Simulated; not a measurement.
# Y on Co(0001): the work function

The potential energy of an electron, averaged over planes parallel to the surface, for a clean slab of Co(0001) and one with Y on its upper face (PBE). Zero is each slab's Fermi level.

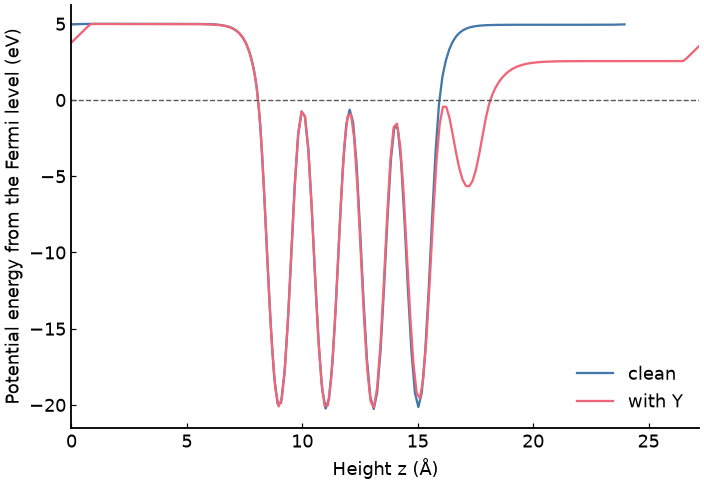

There is one Y atom to 21.8 Å² of surface. Y lowers the work function of the covered face from 4.93 to 2.55 eV; the bare lower face of the same slab stays at 4.98 eV. A drop means that the layer carries a dipole with its positive end outwards, of 0.29 e Å for each adsorbate. The slopes at the cell's edges are the counter-step of the dipole correction.

Unless a measurement is named, the values are calculated.

What the underlying runs cost (PBE, spin-polarised, cutoff 420 eV), all on 4 threads of Intel Xeon Platinum 8259CL at 2.50GHz (Skylake/Cascade Lake), shared host:

| run | formula | atoms | k-mesh | wall time |
| --- | --- | --- | --- | --- |
| relaxation of atoms | Co | 4 | 14×14×1 | 53 s |
| relaxation of atoms and DOS | YCo16 | 17 | 7×7×1 | 19 min |
